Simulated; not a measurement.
# RbGdO$_{2}$: geometry relaxation (part 1 of 3)

The run: geometry relaxation of RbGdO$_{2}$ (disordered cell, 16 atoms in the cell). Method and program: DFT PBEsol, scalar-relativistic, plane waves, PAW, spin-polarised.

It belongs to a series of runs on one base structure; here: the quenched cell relaxed, volume free. Figures and captions count atoms from 1; the log counts them from 0 in places.

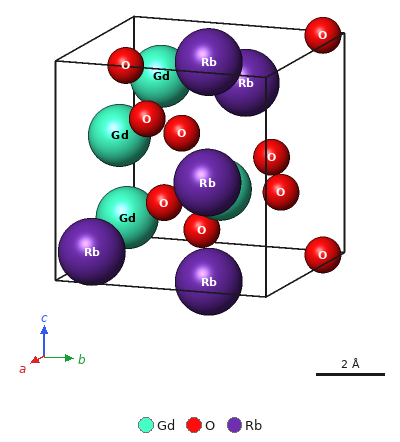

Fig. 1: The structure as given in the input (spheres-only view of the cell of the calculation, seen slightly off an axis). An atom can appear more than once, as a periodic image.

**Key numbers**

| quantity | value |
| --- | --- |
| outcome | converged |
| electrons treated | 156 |
| free energy | −54285.8006 eV |
| Fermi energy | 7.573 eV |
| gap on the k-point mesh | 2.03 eV |
| net moment of the cell | 28.00 μB |
| integrated absolute moment | 28.21 μB |
| pressure | 0.21 GPa |
| final volume | 343.48 Å³ |
| largest force (length of the vector) at the end | 0.034 eV/Å |
| hardware | 8 threads of Arm Neoverse V1, 24 GiB of memory available, shared host |
| wall time | 31 s (CPU time 3.4 min) |
| peak memory | 0.62 GiB |

The k-point mesh is coarse (a preliminary or cheap run), so energies and forces are approximate. The electronic state found may not be the lowest one. So coarse a mesh can miss the band edges, so the true gap of this method can be much smaller, or zero. Semilocal DFT without U tends to delocalise the f electrons of such compounds and to underestimate the gap.

**The input**
```yaml
crystal:
  lattice:
    - [6.6853760641, 0.0, 0.0]
    - [0.0, 6.6853760641, 0.0]
    - [0.0, 0.0, 6.6853760641]
  atoms:
    - { symbol: Gd, position: [0.5637650245, 0.1411998007, 0.5829088184], spin: 7.47 }
    - { symbol: Gd, position: [0.2697448638, 0.5106542706, 0.3062058079], spin: 7.47 }
    - { symbol: Gd, position: [0.2673620995, 0.0674351511, 0.1433793668], spin: 7.47 }
    - { symbol: Gd, position: [0.0364908646, 0.1428381595, 0.7457791054], spin: 7.47 }
    - { symbol: O, position: [0.084225712, 0.3538113259, 0.073347281] }
    - { symbol: O, position: [0.4097254694, 0.1138965369, 0.8683186432] }
    - { symbol: O, position: [0.3692527758, 0.8361028482, 0.3370396669] }
    - { symbol: O, position: [0.7549193074, 0.3443163928, 0.7126076641] }
    - { symbol: O, position: [0.5359352305, 0.3436197104, 0.2865585736] }
    - { symbol: O, position: [0.0523275707, 0.9170968686, 0.9938093366] }
    - { symbol: O, position: [0.2235066118, 0.3102904898, 0.5369684818] }
    - { symbol: O, position: [0.8150223462, 0.9575137495, 0.5959234024] }
    - { symbol: Rb, position: [0.7271832936, 0.6263338751, 0.98649074] }
    - { symbol: Rb, position: [0.1788079553, 0.597507676, 0.7791351496] }
    - { symbol: Rb, position: [0.7344751246, 0.0734633182, 0.0823924548] }
    - { symbol: Rb, position: [0.7592371987, 0.6318165498, 0.4446933375] }
basis:
  ecutwfc: 420
kpoints:
  mp_grid: { grid: [1, 1, 1] }
hamiltonian:
  xc: pbesol
scf:
  occupations: { method: gaussian, width: 0.05 }
  lower_state_search: "off"
output:
  forces: true
  stress: true
  eigenvalues: true
  populations: true
  hubbard: { sites: [{ species: Gd, l: f }] }
magnetization:
  spin_polarized: true
relax:
  adjacent_minimum: "off"
  f_tol: 0.05
  max_steps: 45
  cell: { stress_tol: 0.3, fix: [shape] }
```

Command:
```bash
dft run input.yaml --threads 8 --pin off --max-ram 14336MiB --backend cpu --events-out ev --progress --plain --runs-dir out
```

**The program's output**
```
Gd: projections on atomic orbitals take those of the free atom [Kr 4d10] 4f7 5s2 5p6 5d1 6s2, of charge +0.00 (hamiltonian.pseudopotentials.projection_atoms); the dataset's partial waves leave at most 2.5e-4 of an orbital's norm unspanned inside its sphere
Engine: dft, aarch64-unknown-linux-gnu
Pseudopotentials: kind: paw
Pseudopotential: Gd, paw, valence charge 18, recommended cutoff 420 eV (normal), Gd.paw
Pseudopotential: O, paw, valence charge 6, recommended cutoff 420 eV (normal), O.paw
Pseudopotential: Rb, paw, valence charge 9, recommended cutoff 420 eV (normal), Rb.paw
Functional definition: PBEsol
  exchange = pbesol_x
  correlation = pbesol_c
Crystal: 16 atoms, lattice volume = 298.798 Å³
Basis set: ecut = 420 eV, 5743 PW (Γ), exchange–correlation on 90×90×90 points (8 copies of the dense FFT grid, shifted against one another)
Bands: 112, of which v1, the nominal top of the filled ones, is band 78 counted from 1 (77 counted from 0)
Symmetry: 1 space group operations
Space group: P1 (ITA 1), of the structure as read, at distance tolerance 6.7e-5 Å
Magnetic group: BNS 1.1 (UNI 1), of the structure as read, at distance tolerance 6.7e-5 Å
k-points: 1
Non-local potential: Gd, projectors of the file, l = 0: 3, l = 1: 2, l = 2: 2, l = 3: 3
Non-local potential: O, projectors of the file, l = 0: 2, l = 1: 2, l = 2: 1
Non-local potential: Rb, projectors of the file, l = 0: 3, l = 1: 2, l = 2: 2
PAW form: soft (Blöchl's): semilocal exchange-correlation on the pseudo side does not see the compensation charge
PAW frozen core: Gd, regenerated for the run's functional, and the local potential with it (the file was generated under x = pbe(κ = 0.804, μ = 0.2195149727645171), c = pbe(β = 0.06672455060314922))
PAW frozen core: O, regenerated for the run's functional, and the local potential with it (the file was generated under x = pbe(κ = 0.804, μ = 0.2195149727645171), c = pbe(β = 0.06672455060314922))
PAW frozen core: Rb, regenerated for the run's functional, and the local potential with it (the file was generated under x = pbe(κ = 0.804, μ = 0.2195149727645171), c = pbe(β = 0.06672455060314922))
PAW one-centre angular grid: Gd, 590 points (default); XC on 64 Gauss nodes
PAW one-centre angular grid: O, 110 points (default); XC on 64 Gauss nodes
PAW one-centre angular grid: Rb, 110 points (default); XC on 64 Gauss nodes
Initial density: superposition of atomic densities (chi_scale 0.1, normalization cell, long waves kept (reshape's long-wave potential 0.13 eV rms))
Starting moments: Σ|m| = 29.88 μB on 4 of 16 sites
Initial wavefunctions: pseudopotential atomic-orbital guess
Functional: x = pbesol(κ = 0.804, μ = 0.12345679012345678), c = pbesol(β = 0.046)
SCF iter   1: F=—  HF=-54277.655231 eV  |F-HF|=—  |Δ(HF+E_count)|=         —  Δρ=1.83e-1 (↑1.69e-1 ↓1.83e-1)  dr2=2.37e2  dr2_m=4.35e1  M=23.781 μB ∫|m|=24.381 μB  β_m=0.04  ethr=3.10e-3  ⟨swp⟩=7.0  Hψ=902  notcnv=0
Mixer restart at iter 1: flushing history
preconditioner: auto → Kerker (q_TF=auto, 2.448 Å⁻¹)  [metal: Δε(μ)=0.022 eV  Ē_g=11.570 eV  σ=0.050 eV  W_gap=0.24  n_scr=80 (ndim 8)  ℏωp=25.4 eV  f_vac=0.000  D(μ)=35.45/eV (n_scr^D=484)]
spin=Collinear: Kerker preconditioning applied to the charge; magnetization (m = ρ↑ − ρ↓) channel mixes plain (no charge-response kernel on spin).
SCF iter   2: F=—  HF=-54275.182940 eV  |F-HF|=—  |Δ(HF+E_count)|=    2.47e0  Δρ=1.55e-1 (↑1.55e-1 ↓1.47e-1)  dr2=2.29e1  dr2_m=5.77e1  M=28.000 μB ∫|m|=28.115 μB  β_m=0.30  ethr=3.10e-3  ⟨swp⟩=3.5  Hψ=332  notcnv=0  defer=35
Mixer restart at iter 2: flushing history
preconditioner: auto → Resta (q_TF=auto, 2.448 Å⁻¹)  ε∞=5.7  [insulator: Δε(μ)=0.695 eV  Ē_g=11.691 eV  σ=0.050 eV  W_gap=1.00  n_scr=80 (ndim 8)  ℏωp=25.4 eV  f_vac=0.000  D(μ)=0.00/eV (n_scr^D=0)  ε∞_Penn≈5.7]
spin=Collinear: Resta preconditioning applied to the charge; magnetization (m = ρ↑ − ρ↓) channel mixes plain (no charge-response kernel on spin).
SCF iter   3: F=—  HF=-54274.053934 eV  |F-HF|=—  |Δ(HF+E_count)|=    1.13e0  Δρ=1.18e-1 (↑1.13e-1 ↓1.18e-1)  dr2=1.01e1  dr2_m=3.42e1  M=28.000 μB ∫|m|=28.209 μB  β_m=0.47  ethr=3.10e-3  ⟨swp⟩=2.5  Hψ=416  notcnv=0  defer=35
Mixer restart at iter 3: flushing history
SCF iter   4: F=—  HF=-54271.877052 eV  |F-HF|=—  |Δ(HF+E_count)|=    2.18e0  Δρ=7.31e-2 (↑6.37e-2 ↓7.31e-2)  dr2=5.37e0  dr2_m=1.17e1  M=28.000 μB ∫|m|=28.162 μB  β_m=0.71  ethr=3.10e-3  ⟨swp⟩=2.5  Hψ=417  notcnv=0  defer=32
Mixer restart at iter 4: flushing history
SCF iter   5: F=—  HF=-54271.098750 eV  |F-HF|=—  |Δ(HF+E_count)|=   7.78e-1  Δρ=3.14e-2 (↑2.37e-2 ↓3.14e-2)  dr2=3.05e0  dr2_m=1.52e0  M=28.000 μB ∫|m|=28.088 μB  β_m=0.81  ethr=3.10e-3  ⟨swp⟩=2.5  Hψ=384  notcnv=0  defer=32
Mixer restart at iter 5: flushing history
SCF iter   6: F=—  HF=-54274.449297 eV  |F-HF|=—  |Δ(HF+E_count)|=    3.35e0  Δρ=1.40e-2 (↑1.18e-2 ↓1.40e-2)  dr2=2.00e0  dr2_m=1.17e-1  M=28.000 μB ∫|m|=28.060 μB  β_m=0.30  ethr=1.95e-3  ⟨swp⟩=2.0  Hψ=228  notcnv=0  defer=32
Mixer restart at iter 6: flushing history
spin-set hold released at iteration 6 (site moments contracting): the magnetisation degrees of freedom join the quasi-Newton model from the next iteration; the mixer history was flushed
SCF iter   7: F=—  HF=-54279.008148 eV  |F-HF|=—  |Δ(HF+E_count)|=    4.56e0  Δρ=1.05e-2 (↑8.71e-3 ↓1.05e-2)  dr2=1.25e0  dr2_m=6.19e-2  M=28.000 μB ∫|m|=28.075 μB  β_m=0.65  ethr=1.28e-3  ⟨swp⟩=2.0  Hψ=288  notcnv=0  defer=32
SCF iter   8: F=—  HF=-54283.362306 eV  |F-HF|=—  |Δ(HF+E_count)|=    4.35e0  Δρ=4.25e-3 (↑4.25e-3 ↓3.23e-3)  dr2=1.45e-1  dr2_m=2.73e-3  M=28.000 μB ∫|m|=28.130 μB  β_m=0.70  ethr=8.00e-4  ⟨swp⟩=4.5  Hψ=460  notcnv=0  defer=32
SCF iter   9: F=—  HF=-54283.370097 eV  |F-HF|=—  |Δ(HF+E_count)|=   7.79e-3  Δρ=2.23e-3 (↑2.05e-3 ↓2.23e-3)  dr2=8.32e-2  dr2_m=1.47e-4  M=28.000 μB ∫|m|=28.133 μB  β_m=0.72  ethr=9.29e-5  ⟨swp⟩=2.5  Hψ=411  notcnv=0  defer=32
SCF iter  10: F=—  HF=-54283.369557 eV  |F-HF|=—  |Δ(HF+E_count)|=   5.40e-4  Δρ=8.15e-4 (↑8.15e-4 ↓7.39e-4)  dr2=1.66e-2  dr2_m=4.69e-5  M=28.000 μB ∫|m|=28.131 μB  β_m=0.76  ethr=5.33e-5  ⟨swp⟩=2.0  Hψ=324  notcnv=0  defer=32
SCF iter  11: F=—  HF=-54283.374080 eV  |F-HF|=—  |Δ(HF+E_count)|=   4.52e-3  Δρ=6.19e-4 (↑6.19e-4 ↓5.59e-4)  dr2=5.84e-3  dr2_m=4.87e-5  M=28.000 μB ∫|m|=28.143 μB  β_m=0.65  ethr=1.06e-5  ⟨swp⟩=2.5  Hψ=409  notcnv=0  defer=32
SCF iter  12: F=—  HF=-54283.373979 eV  |F-HF|=—  |Δ(HF+E_count)|=   1.01e-4  Δρ=1.74e-4 (↑1.74e-4 ↓1.68e-4)  dr2=7.98e-4  dr2_m=3.85e-6  M=28.000 μB ∫|m|=28.139 μB  β_m=0.82  ethr=3.74e-6  ⟨swp⟩=2.0  Hψ=378  notcnv=0  defer=32
SCF iter  13: F=—  HF=-54283.374593 eV  |F-HF|=—  |Δ(HF+E_count)|=   6.14e-4  Δρ=1.68e-4 (↑1.68e-4 ↓1.54e-4)  dr2=2.94e-4  dr2_m=1.48e-6  M=28.000 μB ∫|m|=28.141 μB  β_m=0.64  ethr=5.12e-7  ⟨swp⟩=2.0  Hψ=343  notcnv=0  defer=32
SCF iter  14: F=—  HF=-54283.374566 eV  |F-HF|=—  |Δ(HF+E_count)|=   2.68e-5  Δρ=2.99e-5 (↑2.99e-5 ↓2.90e-5)  dr2=1.55e-5  dr2_m=3.39e-8  M=28.000 μB ∫|m|=28.141 μB  β_m=0.82  ethr=1.89e-7  ⟨swp⟩=2.0  Hψ=333  notcnv=0  defer=32
SCF iter  15: F=—  HF=-54283.374558 eV  |F-HF|=—  |Δ(HF+E_count)|=   7.77e-6  Δρ=2.43e-5 (↑2.34e-5 ↓2.43e-5)  dr2=7.59e-6  dr2_m=2.85e-8  M=28.000 μB ∫|m|=28.141 μB  β_m=0.80  ethr=9.91e-9  ⟨swp⟩=2.0  Hψ=380  notcnv=0  defer=32
SCF iter  16: F=—  HF=-54283.374561 eV  |F-HF|=—  |Δ(HF+E_count)|=   2.97e-6  Δρ=2.40e-5 (↑2.34e-5 ↓2.40e-5)  dr2=6.26e-6  dr2_m=5.79e-9  M=28.000 μB ∫|m|=28.141 μB  β_m=0.64  ethr=4.87e-9  ⟨swp⟩=2.0  Hψ=325  notcnv=0  defer=32
SCF iter  17: F=—  HF=-54283.374561 eV  |F-HF|=—  |Δ(HF+E_count)|=   8.63e-7  Δρ=2.83e-6 (↑2.59e-6 ↓2.83e-6)  dr2=1.41e-7  dr2_m=6.97e-10  M=28.000 μB ∫|m|=28.141 μB  β_m=0.82  ethr=4.02e-9  ⟨swp⟩=2.0  Hψ=302  notcnv=0  defer=32
SCF iter  18: F=—  HF=-54283.374561 eV  |F-HF|=—  |Δ(HF+E_count)|=   2.10e-7  Δρ=3.43e-6 (↑3.43e-6 ↓3.13e-6)  dr2=1.22e-7  dr2_m=3.96e-10  M=28.000 μB ∫|m|=28.141 μB  β_m=0.71  ethr=6.41e-11  ⟨swp⟩=14.0  Hψ=1232  notcnv=0
SCF iter  19: F=-54283.374561 eV  HF=-54283.374561 eV  |F-HF|=3.55e-9  |Δ(HF+E_count)|=   4.39e-9  Δρ=9.01e-7 (↑7.98e-7 ↓9.01e-7)  dr2=1.11e-8  dr2_m=2.42e-10  M=28.000 μB ∫|m|=28.141 μB  ethr=6.41e-11  ⟨swp⟩=2.5  Hψ=736  notcnv=0
SCF 1 converged in 19 iterations: F = -54283.374561 eV  dr2 = 1.11e-8
  greatest PAW one-centre occupation: 0.999 electrons in one spin orbital (limit 2), on the Gd atom at site 2 (counted from 0), in its partial waves of l = 0
relax step   1: F+E_penalty+E_count = -54283.37456072 eV  Δ(F+E_penalty+E_count) = +0.000e0 eV  max|allowed force component| = 1.936e0 eV/Å  Δτ_max = 0.0000 Å  P = +6.369 GPa  Ω = 298.798 Å³  fix = [alpha, beta, gamma, b/a, c/a]  reactions: b/a -2.161, c/a +2.474 GPa; alpha -0.970, beta +1.280, gamma -0.138 GPa/rad  (19 SCF iters, dr2 threshold 1.00e-7 eV, accepted)
Crystal: 16 atoms, lattice volume = 316.866 Å³
Basis set: ecut = 420 eV, 6187 PW (Γ), exchange–correlation on 90×90×90 points (8 copies of the dense FFT grid, shifted against one another)
Initial density: handed on by an earlier stage of this run
Starting moments: Σ|m| = 29.88 μB on 4 of 16 sites; this step starts from the density that it was given
Initial wavefunctions: those handed on with the density
iter 1 solved again at ethr=3.95e-4 eV; its pass at ethr=3.10e-3 eV (dr2=6.16e-1 eV) is discarded
SCF iter   1: F=—  HF=-54283.860698 eV  |F-HF|=—  |Δ(HF+E_count)|=         —  Δρ=3.06e-2 (↑2.65e-2 ↓3.06e-2)  dr2=6.26e-1  dr2_m=2.24e0  M=28.000 μB ∫|m|=28.103 μB  β_m=0.30  ethr=3.95e-4  ⟨swp⟩=3.0  Hψ=1212  notcnv=0
preconditioner: auto → Resta (q_TF=auto, 2.424 Å⁻¹)  ε∞=4.7  [insulator: Δε(μ)=2.088 eV  Ē_g=13.261 eV  σ=0.050 eV  W_gap=1.00  n_scr=80 (ndim 8)  ℏωp=25.4 eV  f_vac=0.115  D(μ)=0.00/eV (n_scr^D=0)  ε∞_Penn≈4.7]
spin=Collinear: Resta preconditioning applied to the charge; magnetization (m = ρ↑ − ρ↓) channel mixes plain (no charge-response kernel on spin).
SCF iter   2: F=—  HF=-54284.122378 eV  |F-HF|=—  |Δ(HF+E_count)|=   2.62e-1  Δρ=2.19e-2 (↑1.89e-2 ↓2.19e-2)  dr2=2.23e-1  dr2_m=1.17e0  M=28.000 μB ∫|m|=28.113 μB  β_m=0.63  ethr=3.95e-4  ⟨swp⟩=3.5  Hψ=509  notcnv=0
SCF iter   3: F=—  HF=-54284.531453 eV  |F-HF|=—  |Δ(HF+E_count)|=   4.09e-1  Δρ=5.44e-3 (↑5.07e-3 ↓5.44e-3)  dr2=2.63e-1  dr2_m=1.56e-2  M=28.000 μB ∫|m|=28.115 μB  β_m=0.53  ethr=1.43e-4  ⟨swp⟩=5.0  Hψ=553  notcnv=0
SCF iter   4: F=—  HF=-54284.477374 eV  |F-HF|=—  |Δ(HF+E_count)|=   5.41e-2  Δρ=6.62e-4 (↑5.48e-4 ↓6.62e-4)  dr2=4.15e-3  dr2_m=2.55e-4  M=28.000 μB ∫|m|=28.138 μB  β_m=0.68  ethr=1.43e-4  ⟨swp⟩=3.0  Hψ=432  notcnv=0  defer=34
SCF iter   5: F=—  HF=-54284.478070 eV  |F-HF|=—  |Δ(HF+E_count)|=   6.95e-4  Δρ=4.38e-4 (↑4.38e-4 ↓3.54e-4)  dr2=2.37e-3  dr2_m=4.03e-5  M=28.000 μB ∫|m|=28.144 μB  β_m=0.67  ethr=2.66e-6  ⟨swp⟩=2.0  Hψ=373  notcnv=0  defer=34
SCF iter   6: F=—  HF=-54284.478054 eV  |F-HF|=—  |Δ(HF+E_count)|=   1.55e-5  Δρ=1.91e-4 (↑1.47e-4 ↓1.91e-4)  dr2=5.08e-4  dr2_m=5.26e-6  M=28.000 μB ∫|m|=28.147 μB  β_m=0.70  ethr=1.52e-6  ⟨swp⟩=2.0  Hψ=334  notcnv=0  defer=34
SCF iter   7: F=—  HF=-54284.478146 eV  |F-HF|=—  |Δ(HF+E_count)|=   9.22e-5  Δρ=7.24e-5 (↑7.24e-5 ↓6.71e-5)  dr2=1.17e-4  dr2_m=1.37e-6  M=28.000 μB ∫|m|=28.147 μB  β_m=0.85  ethr=3.26e-7  ⟨swp⟩=2.0  Hψ=291  notcnv=0  defer=34
SCF iter   8: F=—  HF=-54284.478228 eV  |F-HF|=—  |Δ(HF+E_count)|=   8.14e-5  Δρ=8.06e-5 (↑8.06e-5 ↓7.46e-5)  dr2=7.60e-5  dr2_m=2.72e-7  M=28.000 μB ∫|m|=28.148 μB  β_m=0.67  ethr=7.50e-8  ⟨swp⟩=2.0  Hψ=330  notcnv=0  defer=34
SCF iter   9: F=—  HF=-54284.478218 eV  |F-HF|=—  |Δ(HF+E_count)|=   9.42e-6  Δρ=1.28e-5 (↑1.05e-5 ↓1.28e-5)  dr2=2.43e-6  dr2_m=6.95e-8  M=28.000 μB ∫|m|=28.148 μB  β_m=0.79  ethr=4.87e-8  ⟨swp⟩=2.0  Hψ=338  notcnv=0  defer=34
SCF iter  10: F=-54284.478221 eV  HF=-54284.478221 eV  |F-HF|=7.49e-7  |Δ(HF+E_count)|=   3.25e-6  Δρ=1.15e-5 (↑1.15e-5 ↓9.07e-6)  dr2=1.32e-6  dr2_m=2.40e-8  M=28.000 μB ∫|m|=28.148 μB  ethr=1.03e-9  ⟨swp⟩=13.5  Hψ=1510  notcnv=0
SCF 2 converged in 10 iterations: F = -54284.478221 eV  dr2 = 1.32e-6
[... from here on the iterations of each SCF are left out, up to the last one ...]
relax step   2: F+E_penalty+E_count = -54284.47822072 eV  Δ(F+E_penalty+E_count) = -1.104e0 eV  max|allowed force component| = 5.162e-1 eV/Å  Δτ_max = 0.1948 Å  P = +0.119 GPa  Ω = 316.866 Å³  energy of the carried Pulay correction = -4.509e-2 eV  fix = [alpha, beta, gamma, b/a, c/a]  reactions: b/a -2.181, c/a +2.021 GPa; alpha -1.592, beta +2.060, gamma +0.343 GPa/rad  (10 SCF iters, dr2 threshold 1.60e-6 eV, accepted)
[... from here on the SCF iterations and repeated set-up lines of each step are left out, up to the last step ...]
SCF 3 converged in 9 iterations: F = -54284.672764 eV  dr2 = 8.96e-7
relax step   3: F+E_penalty+E_count = -54284.67276417 eV  Δ(F+E_penalty+E_count) = -1.945e-1 eV  max|allowed force component| = 3.129e-1 eV/Å  Δτ_max = 0.1947 Å  P = -0.385 GPa  Ω = 317.836 Å³  energy of the carried Pulay correction = -4.743e-2 eV  fix = [alpha, beta, gamma, b/a, c/a]  reactions: b/a -2.664, c/a +2.164 GPa; alpha -1.557, beta +2.099, gamma +0.556 GPa/rad  (9 SCF iters, dr2 threshold 1.60e-6 eV, accepted)
SCF 4 converged in 9 iterations: F = -54284.867718 eV  dr2 = 6.31e-7
relax step   4: F+E_penalty+E_count = -54284.86771752 eV  Δ(F+E_penalty+E_count) = -1.950e-1 eV  max|allowed force component| = 3.760e-1 eV/Å  Δτ_max = 0.2000 Å  P = -0.314 GPa  Ω = 318.542 Å³  energy of the carried Pulay correction = -4.914e-2 eV  fix = [alpha, beta, gamma, b/a, c/a]  reactions: b/a -2.774, c/a +1.965 GPa; alpha -1.445, beta +2.100, gamma +0.688 GPa/rad  (9 SCF iters, dr2 threshold 1.60e-6 eV, accepted)
SCF 5 converged in 9 iterations: F = -54284.912011 eV  dr2 = 7.67e-7
```
